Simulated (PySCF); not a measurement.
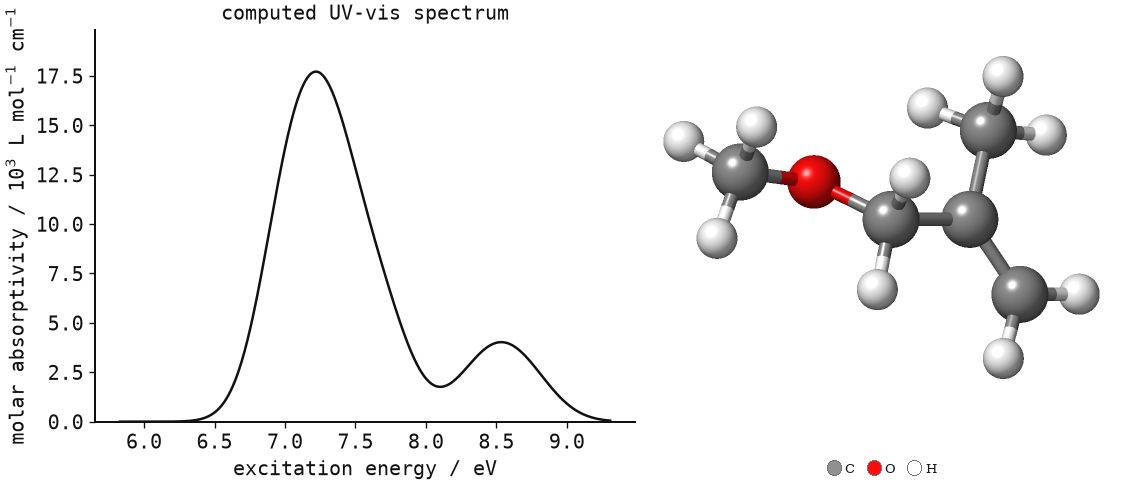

Computed absorption of C₅H₁₀O, SMILES C=C(C)COC. Vertical TDDFT excitations, ωB97X-D/def2-SVPD in PySCF, at a PBE0-D3(BJ)/def2-SVP geometry (no frequency check), gas phase. Only the first 10 singlet excitations are included; each is broadened by a Gaussian of 1/e half-width 0.30 eV.

Question: Where is the maximum of the broadened curve, and how high is it?

Answer: At about 7.2 eV (172 nm), with ε near 18000 L mol⁻¹ cm⁻¹.

Question: Which of the computed transitions is the brightest, and what character does the calculation give it?

Answer: S3 at 7.32 eV (169 nm), f = 0.197, mixed, the largest part being HOMO−1 → LUMO (48 %) (S2 lies within 0.06 eV, too close to order).

Question: Where is the lowest singlet, and is it bright?

Answer: S1 lies at 7.03 eV (176 nm) with f = 0.188, mainly HOMO → LUMO (68 %); it is bright.

Note: one conformer of a flexible molecule; core orbitals are frozen in the response.

Timing: the TDDFT wB97X-D/def2-SVPD run behind this (16 atoms in its input) took 2.1 min (wall time) on one thread of Arm Neoverse V1, with a peak memory of 0.89 GiB. The host was shared with other jobs.
